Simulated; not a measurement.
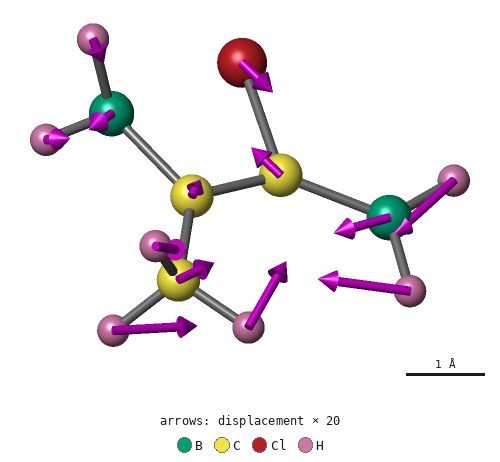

A relaxation of C3H7B2Cl. The starting structure is drawn; purple arrows show the displacements, 20 times their true length. The two geometries are superimposed by the best rigid fit.

Style: ball-and-stick. Shown from a free direction.

The start comes from PBE-D4/def2-SVP.

Level of theory: RKS PBE0-D4/def2-TZVP. Set-up: force threshold 0.005 eV/Å; at most 150 steps.

Q: Which element moves most?

A: Hydrogen: up to 0.063 Å, against 0.042 Å for boron.

Q: Describe the change and its energy.

A: The largest moves after the best rigid fit, 0.063 Å, are those of H atoms. By element the largest moves are H 0.063 Å, B 0.042 Å, C 0.031 Å, Cl 0.030 Å. Some distances before and after: C–Cl 1.864 → 1.816 Å, B–H 1.217 → 1.195 Å, C–C 1.370 → 1.349 Å, C–H 1.112 → 1.095 Å. Among the angles between lasting bonds that change: C–C–B 137.5° → 135.4°. Over 7 accepted moves (8 points after the start) the energy falls by 6.62 kJ/mol. Largest force component: 0.89 eV/Å at the start, 0.0011 eV/Å at the end. The line search rejected the trial step at point 7 of the run, counted from 0.

Time and hardware: the PBE0-D4/def2-TZVP relaxation behind this (13 atoms in its input) needed 46 s of wall time on 4 threads of Arm Neoverse V1. Launch command: `dft run in.yaml --threads 4 --pin off --events-out ev --progress --plain --max-ram 10444MiB`. The host was shared, and the program was a development build.
